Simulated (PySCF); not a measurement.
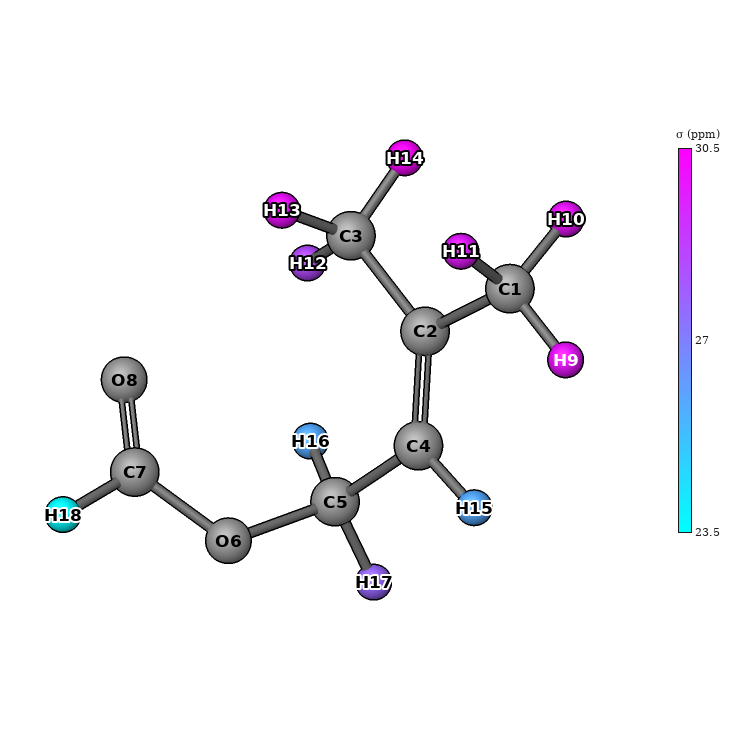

Atoms are coloured by their isotropic NMR shieldings (H only, the others grey). Geometry: an image of a reaction path computed with GFN2-xTB, not a minimum. Properties computed with GIAO PBE0/pcSseg-1 NMR shielding, non-relativistic, gas phase (PySCF 2.14.0).

Give the isotropic NMR shieldings of the H atoms atom by atom.

```tsv
atom	σ (ppm)
H9	29.90
H10	29.94
H11	29.74
H12	28.47
H13	30.06
H14	30.39
H15	25.83
H16	25.85
H17	27.66
H18	23.63
```

The PBE0/pcSseg-1 NMR shielding run behind this (18 atoms in its input) took 26 s on one thread of Intel Xeon at 2.6 GHz, with a peak memory of 0.9 GiB. The host was shared with other jobs.
